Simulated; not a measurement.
# 1 ML Co on Nb(001), 1 substrate layers: which magnetic order is lowest, part 2 of 2

Does 1 ML Co on Nb(001), 1 substrate layers prefer parallel or opposed moments?

Plane-wave spin-polarised DFT; first run at PBE; each input names its own settings.

So far, largest site moment (μB): step 4 (run 1 (ferro +)) 0.431.

## (5) Order 2, typed as antiferro q=(1/2,1/2,0) +−

Level of this step: PBE; plane-wave spin-polarised DFT, collinear, PAW, self-consistent single point; PAW set soft_1.

Wavevectors q are in fractions of the reciprocal vectors of the first cell as typed.

Now an order with opposed moments, at the same cutoff and smearing.

The cell is doubled to 4 atoms to hold this order.

The input, input.yaml:

```yaml
crystal:
  lattice:
    - [6.6558, 0.0, 0.0]
    - [3.3279, 3.3279, 0.0]
    - [0.0, 0.0, 15.305429]
  atoms:
    - { symbol: Nb, position: [0.0, 0.0, 0.47241759] }
    - { symbol: Nb, position: [0.5, 0.0, 0.47241759] }
    - { symbol: Co, position: [0.0, 0.5, 0.52758241], spin: 2.0 }
    - { symbol: Co, position: [0.5, 0.5, 0.52758241], spin: -2.0 }
magnetization:
  spin_polarized: true
kpoints:
  mp_grid: { grid: [5, 10, 1] }
hamiltonian:
  xc: pbe
  pseudopotentials: { kind: paw, paw: { folder: soft_1 } }
scf:
  occupations: { method: fermi_dirac, width: 0.15 }
  lower_state_search: "off"
checkpoint:
  write: ground.run
  compress: false
  write_wavefunctions: false
  write_every: 100000
```

Command:

```
dft run input.yaml --threads 4 --pin off --max-ram 8192MiB --backend cpu --events-out ev --progress --plain --runs-dir out
```

Numbers of over 12 decimals in the logs are rounded to 6 here.

The log of the run:

```text
[...]
Crystal: 4 atoms, lattice volume = 339.013 Å³
Basis set: ecut = 420 eV, 6619 PW (Γ)
Bands: 41, of which v1, the nominal top of the filled ones, is band 30 counted from 1 (29 counted from 0)
Symmetry: 8 space group operations
[...]
k-points: 12 of 50
[...]
Starting moments: Σ|m| = 4 μB on 2 of 4 sites
Starting magnetic order: antiferromagnet; a translation exchanges its spin sublattices: spin-degenerate at every k-point
[...]
the translation (0.5, 0, 0) carries every atom to within crystal.symmetry.tolerance of an atom of its element with the starting moment reversed, but both spin channels are solved: the dense FFT box has an odd point count along it
SCF iter   1: F=—  HF=-19361.447483 eV  |F-HF|=—  |Δ(HF+E_count)|=         —  Δρ=9.37e-2 (↑9.37e-2 ↓9.37e-2)  dr2=1.08e2  dr2_m=8.96e0  M=-0.000 μB ∫|m|=0.800 μB  β_m=0.30  ethr=3.10e-3  ⟨swp⟩=8.1  Hψ=4577  notcnv=0
[...]
SCF iter  23: F=-19350.629590 eV  HF=-19350.629590 eV  |F-HF|=1.07e-8  |Δ(HF+E_count)|=   3.51e-8  Δρ=1.28e-6 (↑1.28e-6 ↓1.15e-6)  dr2=1.01e-8  dr2_m=2.85e-9  M=-0.000 μB ∫|m|=1.913 μB  ethr=1.67e-10  ⟨swp⟩=1.3  Hψ=2357  notcnv=0
SCF 1 converged in 23 iterations: F = -19350.629590 eV  dr2 = 1.01e-8
[...]
SCF converged after 23 iterations
Magnetization: -0.0003 μB (29.9998 up, 30.0002 down)
Absolute magnetization: 1.9265 μB (∫|ρ↑−ρ↓|, with the PAW one-centre terms)
[...]
Per-site moments (μB) at R_I (Å): [(-7.631180322149647e-5, 1.031278), (-7.631180322173612e-5, 1.031278), (0.768295, 1.031278), (-0.768300, 1.031278)]
Free energy (F): -19350.629590 eV
[...]
Internal energy: -19350.117367 eV  (E = F + TS)
E sigma→0 (E₀):  -19350.373478 eV
Entropy (-TS):   -0.512223 eV (-128.056 meV/atom)
Fermi energy:    -0.247836 eV
[...]
```

Elapsed: 16 s, on 4 threads of Arm Neoverse V1, shared host; peak memory 0.75 GiB.

Site moment by atom:

| atom | site moment (μB) |
| --- | --- |
| Nb1 | 0.000 |
| Nb2 | 0.000 |
| Co3 | 0.768 |
| Co4 | -0.768 |

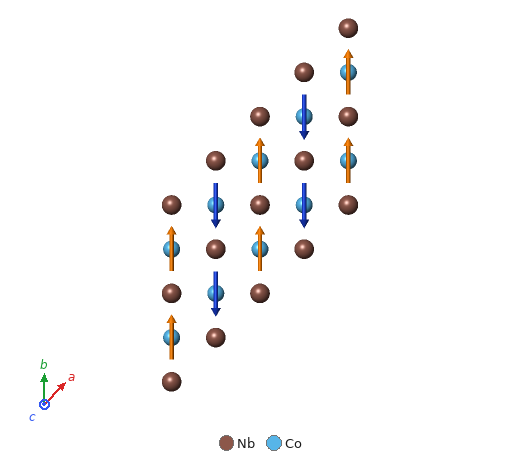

Site moment as arrows, the longest 0.768 μB. Up and down stand for the sign. Arrows give size and sign along the axis of quantisation, drawn up and down the page. The two directions have two colours. 2×2×1 cells are drawn. Some periodic images of atoms are drawn too.

The run ends antiferromagnetic, with moments up to 0.768 μB, 4.62 meV an atom below the first run in free energy.

## (6) Order 3, typed as antiferro q=(0,1/2,0) +−

A self-consistent run from these starting moments shows which magnetic state they lead to.

The cell is doubled to 4 atoms to hold this order.

This run holds the same structure in another cell (a 6.656 → 3.328 Å, b 4.706 → 6.656 Å, γ 45.0 → 90.0°).

input.yaml, the sections that differ from step 5:

```yaml
crystal:
  lattice:
    - [3.3279, 0.0, 0.0]
    - [0.0, 6.6558, 0.0]
    - [0.0, 0.0, 15.305429]
  atoms:
    - { symbol: Nb, position: [0.0, 0.0, 0.47241759] }
    - { symbol: Nb, position: [0.0, 0.5, 0.47241759] }
    - { symbol: Co, position: [0.5, 0.25, 0.52758241], spin: 2.0 }
    - { symbol: Co, position: [0.5, 0.75, 0.52758241], spin: -2.0 }
kpoints:
  mp_grid: { grid: [10, 5, 1] }
# magnetization, hamiltonian, scf, checkpoint: as in step 5
```

The log of the run:

```text
[...]
Crystal: 4 atoms, lattice volume = 339.013 Å³
Basis set: ecut = 420 eV, 6667 PW (Γ)
Bands: 41, of which v1, the nominal top of the filled ones, is band 30 counted from 1 (29 counted from 0)
Symmetry: 4 space group operations
[...]
k-points: 18 of 50
[...]
Starting moments: Σ|m| = 4 μB on 2 of 4 sites
[...]
Absolute magnetization: 2.0169 μB (∫|ρ↑−ρ↓|, with the PAW one-centre terms)
[...]
Per-site moments (μB) at R_I (Å): [(-2.4076938421904725e-6, 1.031278), (-2.4076938422785033e-6, 1.031278), (0.783660, 1.031278), (-0.783667, 1.031278)]
Free energy (F): -19350.635794 eV
[...]
Internal energy: -19350.119419 eV  (E = F + TS)
E sigma→0 (E₀):  -19350.377607 eV
Entropy (-TS):   -0.516376 eV (-129.094 meV/atom)
Fermi energy:    -0.266680 eV
[...]
[key lines of the parts left out:]
SCF converged after 21 iterations
Magnetization: -0.0000 μB (30.0000 up, 30.0000 down)
```

Elapsed: 21 s, on 4 threads; peak memory 0.81 GiB; 83 s of CPU time.

Site moment by atom:

| atom | site moment (μB) |
| --- | --- |
| Nb1 | 0.000 |
| Nb2 | 0.000 |
| Co3 | 0.784 |
| Co4 | -0.784 |

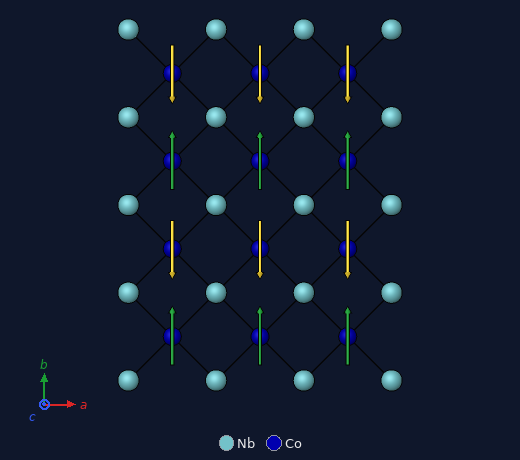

Site moment as arrows, the longest 0.784 μB. Up and down stand for the sign. Arrows give size and sign along the axis of quantisation, drawn up and down the page. The two directions have two colours. 3×2×1 cells are drawn. Some periodic images of atoms are drawn too.

The run ends antiferromagnetic, with moments up to 0.784 μB, 6.17 meV an atom below the first run in free energy.

## (7) Ranking

Lowest of the starts tried; no proof of the ground state. Ranking, by row:

| typed order | final state | order kept | energy over the lowest (meV an atom) | energy (meV a magnetic atom) | largest moment (μB) | net moment (μB a cell) | atoms |
| --- | --- | --- | --- | --- | --- | --- | --- |
| antiferro q=(0,1/2,0) +- | antiferromagnetic | yes | 0 | 0 | 0.784 | 0 | 4 |
| antiferro q=(1/2,1/2,0) +- | antiferromagnetic | yes | 1.551 | 3.102 | 0.768 | 0 | 4 |
| ferro + | ferromagnetic | yes | 6.167 | 12.33 | 0.431 | 0.703 | 2 |

## (8) Do the couplings give these energies?

Couplings from a run on the lowest state (constrained moments), for some of the shells:

| pair | distance (Å) | mean J (meV) | range within the shell (meV) |
| --- | --- | --- | --- |
| Co–Co | 3.33 | -1.80 | 0.11 |
| Co–Co | 4.71 | -1.55 | 0 |

With E = −Σ J e·e over ordered pairs, summed pair by pair out to 6.66 Å, the orders cost (meV a magnetic atom):

| typed order | self-consistent | from the couplings |
| --- | --- | --- |
| antiferro q=(0,1/2,0) +- | 0.0 | 0.0 |
| antiferro q=(1/2,1/2,0) +- | 3.1 | 5.5 |
| ferro + | 12.3 | 19.9 |

## (9) Outcome

| Item | Value |
| --- | --- |
| lowest state found | antiferromagnetic (typed antiferro q=(0,1/2,0) +−) |
| largest site moment in that state | 0.784 μB |
| net moment a cell in that state | 0 μB |
| next state | antiferromagnetic, 3.10 meV a magnetic atom higher |

Of the runs that finished, the antiferromagnetic state from the start «antiferro q=(0,1/2,0) +−» lies lowest, with moments up to 0.784 μB, 3.1 meV a magnetic atom below the next, another antiferromagnetic state. A coupling run on the lowest state with moments reads a negative rotation (-0.055 meV a cell at q = (-0.50, 0.00, 0.00) of its cell, a point of a coarse mesh), so another order, collinear or not, may lie lower; for orders in the ranking the self-consistent energies outweigh this reading. The couplings rank the orders as the self-consistent runs do; the largest miss is 7.52 meV, on an order at 12.3 meV. These are free energies at a smearing of 0.15 eV.

**Limits.** Only free energies at a smearing of 0.15 eV are compared; with states at the Fermi level the differences shift at zero width. Only the starts of this study were tried, which is no proof of the ground state: further patterns and wavevectors are not in the ranking. The program's own search for lower states was off in the run that this rests on.

[Logs and program files are shortened in this print: banners, set-up blocks, solver, clock and traceback lines can be left out without a mark of their own.]

[Logs are printed without paths, hosts, clocks, repeated set-up lines and the standing remarks that a program may print on its own settings, such as how far it seeks lower states.]

[Hosts, paths, dates, database ids (printed as entryN), source tags and the programs' standing remarks are cut or masked in the printed files.]

[Where a cell is said to come from a database of computed structures, the database is the Materials Project.]
